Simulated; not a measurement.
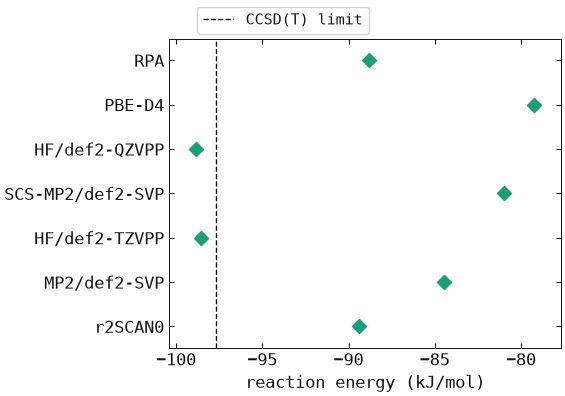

Electronic reaction energy of CH₄BFOSi (FC1([SiH3])BO1) + H₂ ([H][H]) → CH₅BOSi ([SiH3]C1BO1) + HF (F) (SMILES in brackets) at several levels (functionals in def2-TZVPP unless a basis is named), isolated molecules at PBE0-D4 triple-zeta geometries, minima by their frequencies, no zero-point or thermal terms. The line is frozen-core CCSD(T) at the basis limit (MP2 extrapolated from triple and quadruple zeta, plus CCSD(T) less MP2 in a smaller set). RPA holds a correlation term that converges slowly with the basis, so part of the distance to the limit is basis error. No dispersion term is added to r2SCAN0. The distance of SCS-MP2/def2-SVP and MP2/def2-SVP to the limit includes basis error.

Question: What range do the values span, the line included?

Answer: From −98.8 kJ/mol (HF/def2-QZVPP) to −79.2 kJ/mol (PBE-D4).

Question: Give the values.

Answer:
| level | kJ/mol | less CCSD(T) limit |
| --- | --- | --- |
| RPA | −88.8 | 8.9 |
| PBE-D4 | −79.2 | 18.5 |
| HF/def2-QZVPP | −98.8 | −1.1 |
| SCS-MP2/def2-SVP | −81.0 | 16.7 |
| HF/def2-TZVPP | −98.6 | −0.9 |
| MP2/def2-SVP | −84.5 | 13.2 |
| r2SCAN0 | −89.4 | 8.3 |
| CCSD(T) limit | −97.7 | 0.0 |
